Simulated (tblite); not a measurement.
C2H3O (charge +1): molecular dynamics

- system: C2H3O, charge +1
- method: GFN2-xTB Langevin dynamics, gas phase (tblite 0.8.0)

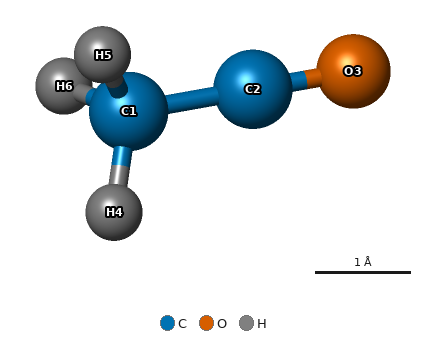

**Figure 1.** The input geometry (ball-and-stick view, seen at an oblique angle; atoms are numbered from 1 in the order of the input). Bond lengths as drawn: C–C 1.38 Å, C–H 1.10 Å and C–O 1.11 Å.

### Input file
```
{"job": {"dt": 1.5, "steps": 8000, "equilibration": 400, "friction": 0.005, "h_mass": 4.0, "temperature": 400, "xc": "GFN2-xTB", "basis": "xTB", "kind": "md"}, "charge": 1, "multiplicity": 1}
C     -0.446909    -0.000597    -0.011898
C      0.928191     0.005322    -0.019522
O      2.041690     0.010093    -0.025644
H     -0.837681    -0.731584    -0.735793
H     -0.830179    -0.266389     0.984861
H     -0.842622     0.991118    -0.278303
```

The first line tells a small driver script what to run in tblite; the rest is the geometry in Å.

Run on 1 CPU thread, shared host.

Run as:
```bash
OMP_NUM_THREADS=1 python <driver script> task.json out
```

### What the program printed
```
t/fs     T/K   E - E0/eV
     0.0    430.7    -0.0000
   525.0    252.3     0.1333
  1050.0    356.9     0.3154
  1575.0    391.1     0.2132
  2100.0    442.4     0.1196
  2625.0    376.0     0.3184
  3150.0    333.5     0.2139
  3675.0    582.0     0.1467
  4200.0    269.7     0.1467
  4725.0    253.4     0.2672
  5250.0    273.8     0.1931
  5775.0    615.9     0.0820
  6300.0    208.4     0.0878
  6825.0    416.6     0.1898
  7350.0    306.2     0.2261
  7875.0    376.7     0.1413
  8400.0    437.3     0.2478
  8925.0    652.0     0.1908
  9450.0    316.1     0.3973
  9975.0    342.2     0.1282
 10500.0    424.6     0.0946
 11025.0    383.6     0.1625
 11550.0    320.9     0.3108
 12075.0    384.5     0.2133
 12600.0    249.9     0.1260
```

### Trajectory as extended XYZ (Å, eV, eV/Å), 25 frames, from step=0 to step=8400
```
6
Properties=species:S:1:pos:R:3:forces:R:3 step=0 time_fs=0.0 energy=-254.89704 temperature=430.7
C    -0.4469   -0.0006   -0.0119    0.0000   0.0000   0.0000
C     0.9282    0.0053   -0.0195   -0.0020   0.0000   0.0000
O     2.0417    0.0101   -0.0256    0.0020   0.0000   0.0000
H    -0.8377   -0.7316   -0.7358    0.0000   0.0000   0.0000
H    -0.8302   -0.2664    0.9849    0.0000   0.0000  -0.0010
H    -0.8426    0.9911   -0.2783    0.0000   0.0000   0.0000
6
Properties=species:S:1:pos:R:3:forces:R:3 step=350 time_fs=525.0 energy=-254.76369 temperature=252.3
C     0.7547   -0.0996   -1.8013   -0.2460   0.5290   1.5960
C     1.6888   -0.2456   -0.8097    1.7510  -0.6580   0.5360
O     2.5352   -0.3628   -0.0809   -1.0480   0.1770  -0.4530
H     1.1979   -0.1239   -2.7603    0.5240  -0.2520  -1.3240
H    -0.0431   -0.8391   -1.6977   -0.2740   0.1050  -0.1230
H     0.4419    0.9413   -1.6287   -0.7060   0.0980  -0.2330
6
Properties=species:S:1:pos:R:3:forces:R:3 step=700 time_fs=1050.0 energy=-254.58160 temperature=356.9
C     2.5829   -0.3265   -2.4243    0.7720  -2.5450  -0.8310
C     2.2332    0.8209   -1.7820   -0.8110   2.4170   1.1280
O     1.9664    1.8185   -1.2955    0.7210  -2.8040  -1.2220
H     2.8324   -0.1617   -3.4899    0.0530   0.5400   0.0890
H     3.5416   -0.8595   -2.0309   -1.2880   0.9290  -0.0740
H     1.8398   -1.2116   -2.5996    0.5530   1.4640   0.9110
6
Properties=species:S:1:pos:R:3:forces:R:3 step=1050 time_fs=1575.0 energy=-254.68383 temperature=391.1
C     2.5004   -0.6991   -1.9662   -0.6210  -0.7330  -1.3170
C     2.0446    0.3244   -1.1929    1.0100  -0.3100  -0.9130
O     1.8170    1.1816   -0.5366   -0.6790   1.1290   0.9450
H     2.7729   -0.5122   -3.0612    0.2520   0.2890   1.3890
H     3.1919   -1.2999   -1.3750    0.6210   0.0480  -0.1520
H     1.6727   -1.3857   -2.1424   -0.5830  -0.4220   0.0480
6
Properties=species:S:1:pos:R:3:forces:R:3 step=1400 time_fs=2100.0 energy=-254.77741 temperature=442.4
C     1.6179   -0.9381   -2.9452   -0.6380  -1.3820   0.3110
C     2.6731   -1.2261   -2.1130   -1.8740   0.1150  -0.9830
O     3.5103   -1.5145   -1.4657    1.8800  -0.4390   1.4130
H     0.6021   -1.3081   -2.5447    1.2230   0.6600  -0.3470
H     1.6444    0.1150   -3.1414   -0.4020   0.7880  -0.3100
H     1.8086   -1.5225   -3.8662   -0.1900   0.2580  -0.0850
6
Properties=species:S:1:pos:R:3:forces:R:3 step=1750 time_fs=2625.0 energy=-254.57865 temperature=376.0
C     2.1593   -0.6351   -2.9066    3.3420  -0.1590  -0.2220
C     3.0768   -1.6757   -2.7512   -0.6920  -1.0720  -0.4970
O     3.5992   -2.6593   -2.6334    0.1540   1.0460   0.0100
H     2.6335    0.2975   -3.2585   -0.2560  -0.0870   0.1180
H     1.3681   -0.9394   -3.4999   -1.5920  -0.5760  -1.7760
H     1.7545   -0.5721   -1.9556   -0.9550   0.8480   2.3670
6
Properties=species:S:1:pos:R:3:forces:R:3 step=2100 time_fs=3150.0 energy=-254.68315 temperature=333.5
C     2.7293   -1.6273   -2.1504    0.0460   0.6900  -0.0090
C     2.7546   -2.5907   -1.1741    0.0890   3.0540  -2.6300
O     2.8251   -3.4073   -0.4653    0.0970  -3.2550   3.0660
H     2.2750   -0.6316   -1.7977    0.3560  -1.3180  -0.7040
H     3.7555   -1.4494   -2.5234   -0.0280   0.2630   0.3040
H     2.2802   -2.1430   -3.0169   -0.5600   0.5660  -0.0270
6
Properties=species:S:1:pos:R:3:forces:R:3 step=2450 time_fs=3675.0 energy=-254.75030 temperature=582.0
C     2.4972   -4.9349   -1.6531   -2.5370  -0.0740  -0.7130
C     1.2294   -5.2094   -1.1174    0.6530  -0.9960   0.6810
O     0.3251   -5.6214   -0.6003    0.4320   0.7610  -0.6420
H     3.2615   -5.0573   -0.9402    1.0690  -0.3370   1.0220
H     2.6091   -5.5840   -2.5302    0.2540  -0.1670  -0.0610
H     2.5281   -3.9227   -2.0160    0.1280   0.8130  -0.2870
6
Properties=species:S:1:pos:R:3:forces:R:3 step=2800 time_fs=4200.0 energy=-254.75037 temperature=269.7
C     1.5330   -6.5398   -1.4457   -0.6710  -0.2670  -0.2030
C     0.5855   -5.5869   -1.7752   -0.9680   0.2600  -0.6860
O    -0.2894   -4.9298   -2.0363    1.2510  -0.5320   0.3540
H     1.4740   -6.5741   -0.3563    0.4890  -0.0310   0.4880
H     1.0864   -7.5393   -1.7503    0.6600   0.6860  -0.1040
H     2.5813   -6.3846   -1.7987   -0.7600  -0.1160   0.1500
6
Properties=species:S:1:pos:R:3:forces:R:3 step=3150 time_fs=4725.0 energy=-254.62981 temperature=253.4
C     2.3790   -6.5333   -1.8658    0.4160  -1.9410  -2.2890
C     1.0793   -6.3163   -1.5813   -1.7730   1.8060   0.0190
O     0.0203   -5.9488   -1.4840    0.9180  -0.9050   0.2120
H     2.6559   -7.6035   -1.6715   -0.0910   0.4930  -0.1750
H     2.5184   -6.3062   -2.9930   -0.3410  -0.5400   0.9580
H     3.1522   -5.9405   -1.4822    0.8710   1.0860   1.2760
6
Properties=species:S:1:pos:R:3:forces:R:3 step=3500 time_fs=5250.0 energy=-254.70396 temperature=273.8
C     1.0327   -7.0793   -1.7528    0.1600   0.0300   0.6980
C    -0.0936   -6.6395   -1.0605    0.4670  -0.0170  -0.3140
O    -1.0718   -6.3848   -0.5883    0.2770   0.1010   0.0440
H     1.3719   -6.3523   -2.5554   -0.4850  -0.8860   0.5770
H     1.9589   -7.2828   -1.1061   -1.1300   0.2840  -0.5970
H     0.6229   -8.0744   -2.0843    0.7090   0.4880  -0.4070
6
Properties=species:S:1:pos:R:3:forces:R:3 step=3850 time_fs=5775.0 energy=-254.81506 temperature=615.9
C     1.1712   -9.1695   -1.2248    1.2090  -0.7760  -0.7770
C     0.4832   -8.3853   -0.3514    0.5440  -0.5260  -1.0040
O    -0.0775   -7.6864    0.2892   -0.9290   1.0040   1.2410
H     2.2712   -8.8675   -1.2274   -0.9530  -0.2560  -0.0110
H     1.1525  -10.2587   -0.9274   -0.1010   0.7900  -0.3420
H     0.7920   -9.0328   -2.2837    0.2310  -0.2360   0.8920
6
Properties=species:S:1:pos:R:3:forces:R:3 step=4200 time_fs=6300.0 energy=-254.80922 temperature=208.4
C    -0.2483   -9.3708   -0.7488    0.1330  -1.2290  -0.3160
C    -0.3909   -9.3674    0.6055    0.0070   0.6930  -0.0330
O    -0.5053   -9.1819    1.6924   -0.1080  -0.2880   0.9130
H     0.0826  -10.3701   -1.1002   -0.0940   0.1150  -0.0260
H    -1.2268   -9.1916   -1.2124    0.1330   0.3010  -0.2290
H     0.5651   -8.6939   -1.0108   -0.0700   0.4080  -0.3080
6
Properties=species:S:1:pos:R:3:forces:R:3 step=4550 time_fs=6825.0 energy=-254.70719 temperature=416.6
C    -0.5823   -8.9985   -0.8291    1.0710   0.9910  -1.9520
C    -0.3804   -8.9490    0.5051   -0.4740  -0.3150  -1.9530
O    -0.3123   -8.7987    1.5853    0.4840   0.1960   3.1060
H    -0.8462   -9.9338   -1.3218    0.3580  -0.3790   0.1970
H    -1.4254   -8.3524   -1.0585   -0.5080   0.4160  -0.0350
H     0.3050   -8.4846   -1.3783   -0.9300  -0.9090   0.6370
6
Properties=species:S:1:pos:R:3:forces:R:3 step=4900 time_fs=7350.0 energy=-254.67091 temperature=306.2
C    -0.1346   -9.2674   -0.6731   -0.2310  -1.8010  -2.3090
C     0.0357   -8.7645    0.5429   -0.7600   1.6950   1.8140
O    -0.0288   -8.1753    1.4879    0.5510  -0.2060   0.5340
H     0.1695   -8.4954   -1.4384   -0.3410  -0.7320   0.3430
H     0.4493  -10.2101   -0.7994    0.0170   0.4390  -0.2650
H    -1.2039   -9.6429   -0.7823    0.7640   0.6060  -0.1180
6
Properties=species:S:1:pos:R:3:forces:R:3 step=5250 time_fs=7875.0 energy=-254.75577 temperature=376.7
C    -1.7781  -10.6783   -0.3186   -1.1150   0.1340   0.0590
C    -1.5304   -9.3238   -0.5594    1.0510   0.0310  -0.5310
O    -1.1790   -8.2777   -0.7885   -0.8890  -1.4320   0.4820
H    -0.8570  -11.2772   -0.1821   -0.0910   0.4450   0.2490
H    -2.4729  -10.7729    0.5859    0.8010   0.0120  -0.8320
H    -2.2924  -11.2308   -1.1676    0.2430   0.8090   0.5730
6
Properties=species:S:1:pos:R:3:forces:R:3 step=5600 time_fs=8400.0 energy=-254.64920 temperature=437.3
C    -1.8195  -11.4873   -2.4516   -1.7820  -0.0460  -0.3110
C    -3.0004  -10.7655   -2.1586   -0.3830  -1.2070  -0.5680
O    -4.0276  -10.3915   -1.8955    1.5880  -0.0450  -0.3120
H    -0.9476  -10.9200   -2.3128    1.3380   1.1210   0.3410
H    -1.8063  -12.3047   -1.7379    0.0060  -0.4320   0.4900
H    -1.6507  -11.9842   -3.4461   -0.7670   0.6090   0.3600
6
Properties=species:S:1:pos:R:3:forces:R:3 step=5950 time_fs=8925.0 energy=-254.70623 temperature=652.0
C    -4.8832  -13.4930   -4.0738   -0.5490   1.7980   0.1770
C    -4.4611  -12.6868   -2.9864   -1.0000  -2.6880  -3.9450
O    -3.9843  -12.2247   -2.1224    1.0170   1.7260   2.5780
H    -5.9224  -13.2316   -4.4079    0.4520  -0.1810   0.3990
H    -4.3053  -13.3885   -5.0238    0.0790   0.0270   0.7500
H    -4.8681  -14.5056   -3.7068    0.0010  -0.6820   0.0410
6
Properties=species:S:1:pos:R:3:forces:R:3 step=6300 time_fs=9450.0 energy=-254.49971 temperature=316.1
C    -5.4353  -12.7807   -4.3764    2.0500  -0.1820  -1.2850
C    -5.1504  -11.9769   -3.3317   -1.1300   3.9260   4.1600
O    -5.1067  -11.1730   -2.4990    0.4060  -3.3630  -3.2120
H    -6.4198  -13.1025   -4.5917   -1.5340   0.1570   0.0880
H    -5.0751  -12.1258   -5.2542   -0.1800  -1.0630   0.4990
H    -4.9504  -13.7838   -4.2945    0.3880   0.5250  -0.2500
6
Properties=species:S:1:pos:R:3:forces:R:3 step=6650 time_fs=9975.0 energy=-254.76882 temperature=342.2
C    -5.2796  -11.0384   -3.0154   -1.4170   0.0730  -0.3470
C    -6.5722  -11.5194   -2.9264   -0.3170  -0.8250  -0.3390
O    -7.5857  -11.9939   -2.9179    0.5570   0.5630   0.1240
H    -5.0370  -10.8238   -4.0633    0.0780   0.3000   0.0540
H    -5.1752  -10.2283   -2.3225    0.1000   1.2300   0.1890
H    -4.5812  -11.7242   -2.6211    0.9990  -1.3410   0.3190
6
Properties=species:S:1:pos:R:3:forces:R:3 step=7000 time_fs=10500.0 energy=-254.80241 temperature=424.6
C    -7.5175  -10.5480   -2.4153   -0.4480  -0.7740  -0.3020
C    -6.5019  -11.4717   -2.5490   -1.7080   1.1960   0.1280
O    -5.6722  -12.1683   -2.7269    1.6550  -1.4660  -0.1870
H    -7.7344  -10.1921   -3.4456   -0.2550  -0.0270   0.3160
H    -8.4544  -10.9700   -1.9289    0.9270   0.5140  -0.4370
H    -7.0902   -9.7211   -1.8655   -0.1710   0.5560   0.4820
6
Properties=species:S:1:pos:R:3:forces:R:3 step=7350 time_fs=11025.0 energy=-254.73452 temperature=383.6
C    -8.4610  -11.2537   -5.2090    0.0700   0.3260  -0.3090
C    -7.6633  -12.1183   -4.4801    1.3660   0.1040   0.8350
O    -6.9731  -12.7521   -3.8506   -1.2810   0.8070  -1.0730
H    -9.4984  -11.4670   -4.8725    0.1590   0.5010  -0.0670
H    -8.1871  -10.1205   -5.2168   -0.3500  -1.7000   0.4720
H    -8.4343  -11.5274   -6.2825    0.0370  -0.0390   0.1420
6
Properties=species:S:1:pos:R:3:forces:R:3 step=7700 time_fs=11550.0 energy=-254.58625 temperature=320.9
C    -7.8297  -11.8527   -6.3258   -1.8640   0.3730  -1.3050
C    -7.7083  -12.2904   -5.0830    2.0320  -2.0490   5.2760
O    -7.5005  -12.7623   -4.0618   -0.9530   1.4570  -2.7060
H    -8.9409  -11.8767   -6.4476    0.1640   0.3550  -0.5070
H    -7.4033  -10.9361   -6.6802    0.1600   0.9610   0.2170
H    -7.4067  -12.5832   -6.9709    0.4620  -1.0960  -0.9740
6
Properties=species:S:1:pos:R:3:forces:R:3 step=8050 time_fs=12075.0 energy=-254.68371 temperature=384.5
C    -7.4077  -11.8860   -6.5798    0.7330  -0.8190   1.2990
C    -7.9724  -11.5263   -5.3393    1.0010  -1.1090  -2.5840
O    -8.5014  -11.3869   -4.3827   -0.5110   0.5070   1.3570
H    -6.9224  -12.9755   -6.4739   -0.6960   2.0820  -0.1850
H    -8.1888  -11.9417   -7.3254   -0.4760  -0.1610  -0.3060
H    -6.6951  -11.1326   -6.9847   -0.0510  -0.5000   0.4180
6
Properties=species:S:1:pos:R:3:forces:R:3 step=8400 time_fs=12600.0 energy=-254.77107 temperature=249.9
C    -7.2691  -11.9518   -4.3591    1.8120  -1.4680  -1.6650
C    -8.0270  -12.3250   -3.3151   -0.1740   0.5510  -0.1100
O    -8.7170  -12.5342   -2.4785   -0.7440  -0.5530   1.1520
H    -7.1263  -12.8123   -5.0923   -0.3350   0.4810   0.5470
H    -7.6378  -11.1403   -4.9442   -0.6520   0.8530  -0.3520
H    -6.2248  -11.7118   -4.1263    0.0930   0.1360   0.4270
```

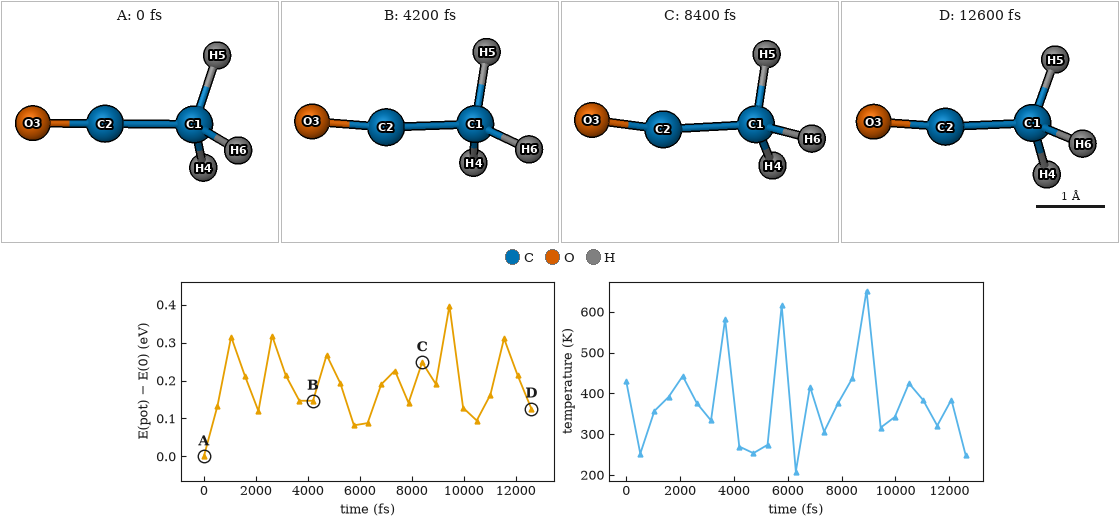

**Figure 2.** Frames of the molecular dynamics (ball-and-stick, seen at a tilt) above the curves, on which the letters mark them. The trajectory kept here has 25 frames over 12600 fs. The temperature starts at 431 K, ranges from 208 to 652 K and averages 371 K over the second half. The potential energy ends 0.126 eV above its first value. After an unweighted best fit of the last frame on the first, the root-mean-square displacement is 0.04 Å.

### Summary

```json
{"quantity": "outcome", "value": "finished"}
{"quantity": "mean temperature over the second half", "value": "371 K"}
{"quantity": "trajectory", "value": "25 frames kept, 12600 fs"}
{"quantity": "wall time", "value": "18 s"}
{"quantity": "peak memory", "value": "0.38 GiB"}
```

Hardware used: one thread of Intel Xeon at 2.6 GHz. The machine was shared with other jobs.
